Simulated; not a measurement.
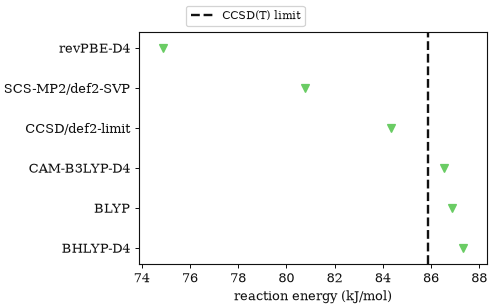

Electronic reaction energy of CH₃BrCd ([CH3][Cd][Br]) + CH₃FSSi (F[SiH]1CS1) → CdBrF ([F][Cd][Br]) + C₂H₆SSi (C[SiH]1CS1) (SMILES in brackets) at several levels (functionals in def2-TZVPP unless a basis is named), isolated molecules at PBE0-D4 triple-zeta geometries, minima by their frequencies, no zero-point or thermal terms. The line is frozen-core CCSD(T) at the basis limit (MP2 extrapolated from triple and quadruple zeta, plus CCSD(T) less MP2 in a smaller set). No dispersion term is added to BLYP. The distance of SCS-MP2/def2-SVP to the limit includes basis error. Core potentials past Kr. The limit lies 9.5 kJ/mol from CCSD(T)/def2-TZVPP, so the line itself is uncertain by a part of that.

**Which level comes closest to the line (CCSD(T) limit), and which misses most?**

Closest CAM-B3LYP-D4 (86.5 kJ/mol), against 85.9 kJ/mol; farthest revPBE-D4 (74.9 kJ/mol).

**Give the values.**

| level | kJ/mol | less CCSD(T) limit |
| --- | --- | --- |
| revPBE-D4 | 74.9 | −11.0 |
| SCS-MP2/def2-SVP | 80.8 | −5.1 |
| CCSD/def2-limit | 84.4 | −1.5 |
| CAM-B3LYP-D4 | 86.5 | 0.7 |
| BLYP | 86.9 | 1.0 |
| BHLYP-D4 | 87.3 | 1.5 |
| CCSD(T) limit | 85.9 | 0.0 |

Note: no scalar relativity up to krypton; outer-core shells are correlated without core-valence functions, which makes the correlated values less sure.
